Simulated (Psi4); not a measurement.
**SiH2S2 (SMILES S[Si]S) at HSE06/def2-SVPD**

Aim: the vertical ionisation energy of SiH2S2 at HSE06/def2-SVPD, from 2 runs. 

Program for the calculation: Psi4 1.11.

2 further runs of the same task are left out: 2 set aside as unsound or not needed.

## (1) The system as given

SiH2S2 has 5 atoms, charge 0, and is taken as a singlet. As SMILES, `S[Si]S`. The coordinates come from a PBE0-D4/def2-TZVP relaxation. This is one conformer, not always the lowest.

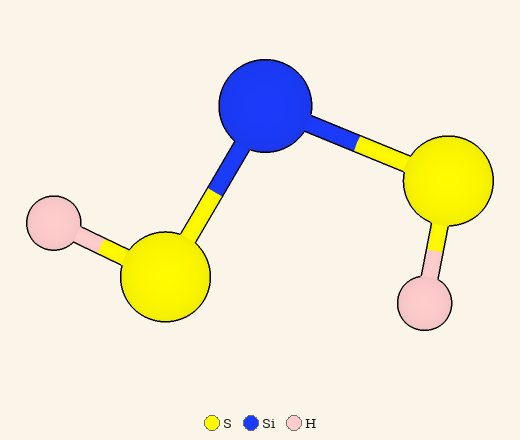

Viewed from a chosen angle; sulfur yellow, silicon blue, hydrogen pink.

## (2) Energy and forces at HSE06/def2-SVPD

calc.py reads:

```python
import psi4

psi4.set_memory(1600000000)
psi4.set_num_threads(1)
psi4.set_output_file('run.log', False)

geom = psi4.geometry("""
S     -0.640700    -1.023800    -0.541200
Si    -0.655200     0.968900     0.237800
S      1.426500     1.117300     0.734200
H     -1.954700    -1.042200    -0.825100
H      1.874100    -0.093900     0.352900
symmetry c1
no_reorient
no_com
""")

options = {'basis': 'def2-SVPD', 'puream': True, 'e_convergence': 1e-09, 'd_convergence': 1e-08, 'scf_type': 'pk', 'dft_radial_points': 99, 'dft_spherical_points': 590}
psi4.set_options(options)

E, wfn = psi4.gradient('HSE06', return_wfn=True)
psi4.oeprop(wfn, 'WIBERG_LOWDIN_INDICES', 'MULLIKEN_CHARGES', 'MAYER_INDICES', title='HSE06')
print('gradient / Eh bohr^-1')
print(E.np.round(6))
print(f'energy = {wfn.energy():.10f} Eh')
for k, v in sorted(psi4.core.scalar_variables().items()):
    print(f'{k:45s} {v:18.10f}')
```

The run is started by

```
$ python calc.py
```

run.log:

```text
[...]
  Running in c1 symmetry.
[...]
  Nuclear repulsion =  175.698373892507874
[...]
  Multiplicity = 1
[...]
  Nalpha       = 24
  Nbeta        = 24
[...]
    Number of basis functions: 94
[...]
   @RKS iter   1: -1086.34819042567324   -1.35762e-01   3.96775e-03 ADIIS/DIIS
[...]
   @RKS iter  11: -1086.43171667139677   -1.70530e-11   4.23716e-09 DIIS
[...]
    Orbital Energies [Eh]
    ---------------------
    Doubly Occupied:
       1A    -89.022734     2A    -89.018314     3A    -66.278582
       4A     -8.013685     5A     -8.009436     6A     -5.953590
       7A     -5.950221     8A     -5.949582     9A     -5.947540
      10A     -5.945652    11A     -5.943322    12A     -5.358722
      13A     -3.696983    14A     -3.694657    15A     -3.691649
      16A     -0.770940    17A     -0.737029    18A     -0.496543
      19A     -0.442907    20A     -0.386949    21A     -0.327609
      22A     -0.313122    23A     -0.272290    24A     -0.250453
[...]
  @RKS Final Energy: -1086.43171667139677
   => Energetics <=
    Nuclear Repulsion Energy =            175.6983738925078740
    One-Electron Energy =               -1851.6723778994055465
    Two-Electron Energy =                 645.1359408569470588
    DFT Exchange-Correlation Energy =     -55.5936535214458800
    Empirical Dispersion Energy =           0.0000000000000000
    VV10 Nonlocal Energy =                  0.0000000000000000
    Total Energy =                      -1086.4317166713967708
[...]
 Multipole Moments:
 ------------------------------------------------------------------------------------
     Multipole            Electronic (a.u.)      Nuclear  (a.u.)        Total (a.u.)
 ------------------------------------------------------------------------------------
 L = 1.  Multiply by 2.5417464519 to convert [e a0] to [Debye]
 Dipole X            :         -6.5468292            6.2727569           -0.2740723
 Dipole Y            :        -26.5775368           26.3134914           -0.2640454
 Dipole Z            :        -11.3958013           11.2344218           -0.1613795
 Magnitude           :                                                    0.4133750
[...]
  -Total Gradient:
     Atom            X                  Y                   Z
    ------   -----------------  -----------------  -----------------
       1       -0.004217468470     0.005761392089     0.001374360801
       2        0.005973082807    -0.006158925590    -0.001160415766
       3       -0.004405079329    -0.004516656428    -0.002699461708
       4        0.004735025039     0.000693075600     0.001268356401
       5       -0.002093381681     0.004200672004     0.001207491068
[...]
  Mulliken Charges: (a.u.)
   Center  Symbol    Alpha    Beta     Spin     Total
       1     S     8.26922  8.26922  0.00000 -0.53845
       2    SI     6.75296  6.75296  0.00000  0.49408
       3     S     8.26055  8.26055  0.00000 -0.52109
       4     H     0.35827  0.35827  0.00000  0.28346
       5     H     0.35900  0.35900  0.00000  0.28201
   Total alpha = 24.00000, Total beta = 24.00000, Total charge = -0.00000
  Mayer Bond Indices:
[...]
```

The script printed:

```text
gradient / Eh bohr^-1
[[-0.004217  0.005761  0.001374]
 [ 0.005973 -0.006159 -0.00116 ]
 [-0.004405 -0.004517 -0.002699]
 [ 0.004735  0.000693  0.001268]
 [-0.002093  0.004201  0.001207]]
energy = -1086.4317166714 Eh
CURRENT ENERGY                                  -1086.4317166714
CURRENT REFERENCE ENERGY                        -1086.4317166714
DD SOLVATION ENERGY                                 0.0000000000
DFT FUNCTIONAL TOTAL ENERGY                     -1086.4317166714
DFT TOTAL ENERGY                                -1086.4317166714
DFT VV10 ENERGY                                     0.0000000000
DFT XC ENERGY                                     -55.5936535214
GRID ELECTRONS ALPHA                               23.9999998519
GRID ELECTRONS BETA                                23.9999998519
GRID ELECTRONS TOTAL                               47.9999997037
NUCLEAR REPULSION ENERGY                          175.6983738925
ONE-ELECTRON ENERGY                             -1851.6723778994
PCM POLARIZATION ENERGY                             0.0000000000
PE ENERGY                                           0.0000000000
SCF ITERATION ENERGY                            -1086.4317166714
SCF ITERATIONS                                     11.0000000000
SCF TOTAL ENERGY                                -1086.4317166714
TWO-ELECTRON ENERGY                               645.1359408569
XC GRID RADIAL POINTS                              99.0000000000
XC GRID SPHERICAL POINTS                          590.0000000000
XC GRID TOTAL POINTS                           281309.0000000000
```

Run time: 43 s. Hardware: 1 thread of Intel Xeon Platinum 8223CL at 3.00GHz (Skylake/Cascade Lake), shared host; peak memory 0.77 GiB.

## (3) The doublet cation: a single-point energy at UHSE06/def2-SVPD

job.py reads:

```python
import psi4

psi4.set_memory('1600 MB')
psi4.set_num_threads(1)
psi4.core.set_output_file('psi4.out', False)

mol = psi4.geometry("""
1 2
S     -0.640700    -1.023800    -0.541200
Si    -0.655200     0.968900     0.237800
S      1.426500     1.117300     0.734200
H     -1.954700    -1.042200    -0.825100
H      1.874100    -0.093900     0.352900
symmetry c1
""")

options = {'basis': 'def2-SVPD', 'reference': 'uks', 'puream': True, 'e_convergence': 1e-09, 'd_convergence': 1e-08, 'scf_type': 'pk', 'dft_radial_points': 99, 'dft_spherical_points': 590, 'maxiter': 200}
psi4.set_options(options)

result = psi4.energy("hse06", molecule=mol)
print(f'total energy {result:.8f} hartree = {result * 27.211386:.5f} eV')
```

The run is started by

```
$ python job.py
```

psi4.out:

```text
[...]
  Running in c1 symmetry.
[...]
  Nuclear repulsion =  175.698373892507874
[...]
  Multiplicity = 2
[...]
  Nalpha       = 24
  Nbeta        = 23
[...]
    Number of basis functions: 94
[...]
   @UKS iter   1: -1086.01302561386683    1.99403e-01   3.68128e-03 ADIIS/DIIS
[...]
   @UKS iter  15: -1086.09390604802229   -1.50067e-11   5.52526e-09 DIIS
[...]
   @S^2 Observed:                7.566034633E-01
[...]
    Orbital Energies [Eh]
    ---------------------
    Alpha Occupied:
       1A    -89.254961     2A    -89.240793     3A    -66.565979
       4A     -8.244117     5A     -8.230169     6A     -6.185111
       7A     -6.182150     8A     -6.176452     9A     -6.171141
      10A     -6.166747    11A     -6.163132    12A     -5.642139
      13A     -3.980292    14A     -3.979682    15A     -3.975970
      16A     -0.993681    17A     -0.954684    18A     -0.732301
      19A     -0.655247    20A     -0.611569    21A     -0.541332
      22A     -0.525464    23A     -0.518381    24A     -0.477277
    Alpha Virtual:
      25A     -0.331718    26A     -0.254878    27A     -0.218539
[...]
  @UKS Final Energy: -1086.09390604802229
   => Energetics <=
    Nuclear Repulsion Energy =            175.6983738925078740
    One-Electron Energy =               -1840.4062846827382600
    Two-Electron Energy =                 633.9690775402442569
    DFT Exchange-Correlation Energy =     -55.3550727980359198
    Empirical Dispersion Energy =           0.0000000000000000
    VV10 Nonlocal Energy =                  0.0000000000000000
    Total Energy =                      -1086.0939060480222906
[...]
 Multipole Moments:
 ------------------------------------------------------------------------------------
     Multipole            Electronic (a.u.)      Nuclear  (a.u.)        Total (a.u.)
 ------------------------------------------------------------------------------------
 L = 1.  Multiply by 2.5417464519 to convert [e a0] to [Debye]
 Dipole X            :         -0.7976397           -0.2084042           -1.0060440
 Dipole Y            :          1.8164406           -1.6423088            0.1741318
 Dipole Z            :          0.5451612           -0.6886525           -0.1434913
 Magnitude           :                                                    1.0310364
[...]
```

Standard output:

```text
total energy -1086.09390605 hartree = -29554.12051 eV
```

Run time: 53 s. Hardware: 1 thread of Intel Xeon Platinum 8223CL at 3.00GHz (Skylake/Cascade Lake), shared host; peak memory 0.77 GiB.

## (4) Results

Level: HSE06/def2-SVPD.

| quantity | value |
| --- | --- |
| singlet SiH2S2: total energy | -1086.43172 Eh |
| singlet SiH2S2: dipole moment | 1.05 D |
| singlet SiH2S2: HOMO energy | -6.82 eV |
| singlet SiH2S2: LUMO energy | -2.64 eV |
| singlet SiH2S2: HOMO–LUMO gap | 4.17 eV |
| singlet SiH2S2: largest force on an atom | 0.445 eV/Å |
| doublet cation: total energy | -1086.09391 Eh |
| doublet cation: HOMO energy (highest over α and β) | -12.98 eV |
| doublet cation: LUMO energy (lowest over α and β) | -11.50 eV |
| doublet cation: ⟨S²⟩ | 0.757 |
| vertical ionisation energy (to the doublet cation) | 9.192 eV |

**Reading.** Removing an electron at fixed nuclei costs 9.19 eV (887 kJ/mol). The largest force (singlet SiH2S2) is 0.45 eV/Å: the shape isn't a stationary point for this species at this level. −ε(HOMO) before ionisation, 6.82 eV, is 2.38 eV below this ionisation energy. Mulliken charges (singlet SiH2S2) run from -0.54 on S1 to +0.49 on Si2; in a basis this large or diffuse they mean little.
